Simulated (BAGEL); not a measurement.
# BSiH4O2F (SMILES OB(F)O[SiH3]) at B3LYP/6-31G(d) (density fitting with qzvpp-jkfit, spherical functions)

What is the energy change on altering one bond length of BSiH4O2F at B3LYP/6-31G* (density fitting with qzvpp-jkfit, spherical functions)? 

Program for the calculation: BAGEL 1.2.2.

3 further runs of the same task are left out: 2 that didn't finish, 1 set aside as unsound or not needed.

## 1. The system as given

BSiH4O2F: 9 atoms, total charge 0, spin state singlet. As SMILES, `OB(F)O[SiH3]`. The coordinates come from a PBE0-D4/def2-TZVP relaxation. This is one conformer, not always the lowest.

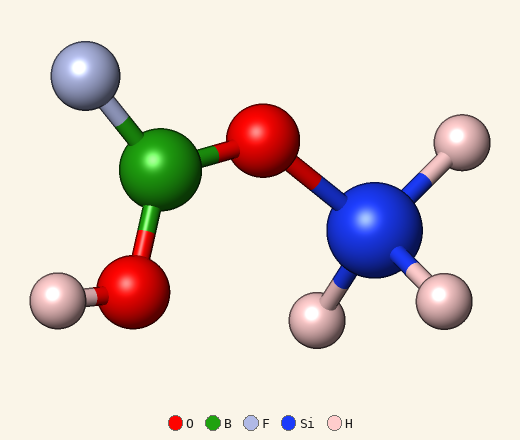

The structure, seen from a chosen angle (oxygen red, boron green, fluorine light blue, silicon blue, hydrogen pink).

## 2. The energy at B3LYP/6-31G(d) (density fitting with qzvpp-jkfit, spherical functions)

dft.json reads:

```json
{ "bagel": [

{
  "title": "molecule",
  "basis": "6-31gs.json",
  "df_basis": "qzvpp-jkfit",
  "angstrom": true,
  "geometry": [
    { "atom": "O", "xyz": [   -1.614100,    0.556700,    0.394000 ] },
    { "atom": "B", "xyz": [   -0.395400,    1.157100,    0.352700 ] },
    { "atom": "F", "xyz": [   -0.277300,    2.450800,    0.657900 ] },
    { "atom": "O", "xyz": [    0.708900,    0.466900,    0.006200 ] },
    { "atom": "Si", "xyz": [    0.934200,   -1.114900,   -0.425000 ] },
    { "atom": "H", "xyz": [   -2.322500,    1.149900,    0.654100 ] },
    { "atom": "H", "xyz": [    2.381900,   -1.273900,   -0.690900 ] },
    { "atom": "H", "xyz": [    0.154500,   -1.427600,   -1.647800 ] },
    { "atom": "H", "xyz": [    0.518200,   -2.011000,    0.681800 ] }
  ]
},
{
  "title": "ks",
  "xc_func": "b3lyp"
},
{
  "title": "print",
  "file": "orbitals.molden",
  "orbitals": true
}

]}
```

The basis set 6-31G* is read from a file made from the Basis Set Exchange's data (not shown).

Launch:

```
$ BAGEL_NUM_THREADS=1 BAGEL dft.json > dft.out
```

What it wrote:

```text
* using 1 threads per process

  ===============================================================
  ===============================================================

  *** Geometry ***

  { "atom" : "O", "xyz" : [     -3.050207,      1.052011,      0.744552 ] },
  { "atom" : "B", "xyz" : [     -0.747198,      2.186602,      0.666506 ] },
  { "atom" : "F", "xyz" : [     -0.524021,      4.631341,      1.243251 ] },
  { "atom" : "O", "xyz" : [      1.339627,      0.882313,      0.011716 ] },
  { "atom" : "Si", "xyz" : [      1.765382,     -2.106856,     -0.803134 ] },
  { "atom" : "H", "xyz" : [     -4.388889,      2.172996,      1.236070 ] },
  { "atom" : "H", "xyz" : [      4.501139,     -2.407322,     -1.305612 ] },
  { "atom" : "H", "xyz" : [      0.291963,     -2.697773,     -3.113891 ] },
  { "atom" : "H", "xyz" : [      0.979256,     -3.800239,      1.288415 ] },

  Number of auxiliary basis functions:      506

  Since a DF basis is specified, we compute 2- and 3-index integrals:
    o Being stored without compression. Storage requirement is 0.027 GB

  Number of basis functions:       82
  Number of electrons      :       48

    * METHOD: MOLECULE                             0.27

  *** Kohn-Sham DFT ***

    * Removing 16715 points whose weight is below 1.00e-10
    * Grid points: 117439

  === Nuclear Repulsion ===
   222.1062251015

       - DIIS with orbital gradients will be used.

  === KS iteration (b3lyp / 6-31gs.json) ===
      0       -534.58698915          0.12895502           0.43
      1       -461.43406062          0.12062303           0.61
      2       -405.17249412          0.18235549           0.41
      3       -545.33894008          0.12073508           0.45
      4       -546.94450407          0.11929578           0.41
      5       -546.56775464          0.12270052           0.43
      6       -546.53480697          0.12250759           0.42
      7       -480.87884863          0.20561686           0.46
      8       -566.50167967          0.04299742           0.44
      9       -558.48516226          0.09422952           0.44
     10       -567.10034274          0.01732711           0.41
     11       -567.13697483          0.01453393           0.40
     12       -567.22800572          0.00188454           0.40
     13       -567.22922917          0.00126830           0.40
     14       -567.22981726          0.00038135           0.40
     15       -567.22987598          0.00004389           0.41
     16       -567.22987659          0.00001994           0.41
     17       -567.22987675          0.00000736           0.41
     18       -567.22987677          0.00000202           0.41
     19       -567.22987677          0.00000123           0.41
     20       -567.22987677          0.00000039           0.41
     21       -567.22987677          0.00000010           0.40
     22       -567.22987677          0.00000002           0.40
     23       -567.22987677          0.00000001           0.41
    * SCF iteration converged.

    * Permanent dipole moment:
           (    0.509802,     0.156943,    -0.041202) a.u.

    * METHOD: KS                                  10.92

    * METHOD: PRINT                                0.02

  ===============================================================
```

It took 12 s on 1 thread of AMD EPYC 7B13 (Zen 3), shared host; peak memory 0.47 GiB.

## 3. The distorted shape, same level

dft.json reads:

```json
{ "bagel": [

{
  "title": "molecule",
  "basis": "6-31gs.json",
  "df_basis": "qzvpp-jkfit",
  "angstrom": true,
  "geometry": [
    { "atom": "O", "xyz": [      -1.224272,       0.713041,       1.005366 ] },
    { "atom": "B", "xyz": [      -0.005572,       1.313441,       0.964066 ] },
    { "atom": "F", "xyz": [       0.112528,       2.607141,       1.269266 ] },
    { "atom": "O", "xyz": [       1.098728,       0.623241,       0.617566 ] },
    { "atom": "Si", "xyz": [       1.324028,      -0.958559,       0.186366 ] },
    { "atom": "H", "xyz": [      -1.932672,       1.306241,       1.265466 ] },
    { "atom": "H", "xyz": [       2.771728,      -1.117559,      -0.079534 ] },
    { "atom": "H", "xyz": [       0.154500,      -1.427600,      -1.647800 ] },
    { "atom": "H", "xyz": [       0.908028,      -1.854659,       1.293166 ] }
  ]
},

{ "title": "ks", "xc_func": "b3lyp" },

{ "title": "print", "file": "orbitals.molden", "orbitals": true }

]}
```

The basis set 6-31G* is read from a file made from the Basis Set Exchange's data (not shown).

Launch:

```
$ BAGEL_NUM_THREADS=1 BAGEL dft.json > dft.out
```

What it wrote:

```text
* using 1 threads per process

  ===============================================================
  ===============================================================

  *** Geometry ***

  { "atom" : "O", "xyz" : [     -2.313539,      1.347452,      1.899866 ] },
  { "atom" : "B", "xyz" : [     -0.010530,      2.482044,      1.821821 ] },
  { "atom" : "F", "xyz" : [      0.212647,      4.926782,      2.398565 ] },
  { "atom" : "O", "xyz" : [      2.076295,      1.177755,      1.167031 ] },
  { "atom" : "Si", "xyz" : [      2.502050,     -1.811414,      0.352181 ] },
  { "atom" : "H", "xyz" : [     -3.652221,      2.468438,      2.391384 ] },
  { "atom" : "H", "xyz" : [      5.237807,     -2.111880,     -0.150297 ] },
  { "atom" : "H", "xyz" : [      0.291963,     -2.697773,     -3.113891 ] },
  { "atom" : "H", "xyz" : [      1.715924,     -3.504798,      2.443730 ] },

  Number of auxiliary basis functions:      506

  Since a DF basis is specified, we compute 2- and 3-index integrals:
    o Being stored without compression. Storage requirement is 0.027 GB

  Number of basis functions:       82
  Number of electrons      :       48

    * METHOD: MOLECULE                             0.27

  *** Kohn-Sham DFT ***

    * Removing 16196 points whose weight is below 1.00e-10
    * Grid points: 117958

  === Nuclear Repulsion ===
   219.7177601491

       - DIIS with orbital gradients will be used.

  === KS iteration (b3lyp / 6-31gs.json) ===
      0       -534.84546129          0.12844137           0.43
      1       -462.34962102          0.12045729           0.76
      2       -406.50424610          0.18128943           0.39
      3       -545.80822182          0.12049864           0.45
      4       -547.32671909          0.11892966           0.40
      5       -546.96545335          0.12248269           0.42
      6       -546.92612585          0.12233335           0.40
      7       -482.45350042          0.21731796           0.40
      8       -565.19519101          0.06649528           0.39
      9       -549.69019388          0.11648619           0.39
     10       -566.80964350          0.02786348           0.40
     11       -566.95102006          0.02187392           0.40
     12       -567.14697318          0.00446316           0.40
     13       -567.15740210          0.00098280           0.39
     14       -567.15785546          0.00044983           0.40
     15       -567.15800733          0.00006031           0.39
     16       -567.15800888          0.00001442           0.39
     17       -567.15800896          0.00000744           0.39
     18       -567.15800898          0.00000177           0.41
     19       -567.15800898          0.00000082           0.40
     20       -567.15800898          0.00000027           0.40
     21       -567.15800898          0.00000009           0.39
     22       -567.15800898          0.00000003           0.40
     23       -567.15800898          0.00000001           0.40
     24       -567.15800898          0.00000000           0.39
    * SCF iteration converged.

    * Permanent dipole moment:
           (    0.275901,    -0.005835,    -0.494090) a.u.

    * METHOD: KS                                  11.12

    * METHOD: PRINT                                0.02

  ===============================================================
```

Wall time 12 s (1 thread of AMD EPYC 7B13 (Zen 3), shared host); peak memory 0.47 GiB.

## 4. Outcome

Level: B3LYP/6-31G* (density fitting with qzvpp-jkfit, spherical functions).

| quantity | value |
| --- | --- |
| first shape: total energy | -567.22988 Eh |
| first shape: dipole moment | 1.36 D |
| first shape: HOMO energy | -8.73 eV |
| first shape: LUMO energy | 0.36 eV |
| first shape: HOMO–LUMO gap | 9.09 eV |
| distorted shape: total energy | -567.15801 Eh |
| distorted shape: dipole moment | 1.44 D |
| distorted shape: HOMO energy | -7.48 eV |
| distorted shape: LUMO energy | -1.13 eV |
| distorted shape: HOMO–LUMO gap | 6.35 eV |
| energy change with the Si5–H8 bond stretched from 1.484 to 2.225 Å | 1.956 eV |

With the Si5–H8 bond stretched from 1.484 to 2.225 Å the energy rises by 1.96 eV (189 kJ/mol). The first shape isn't relaxed at this level, so the change isn't measured from a minimum.
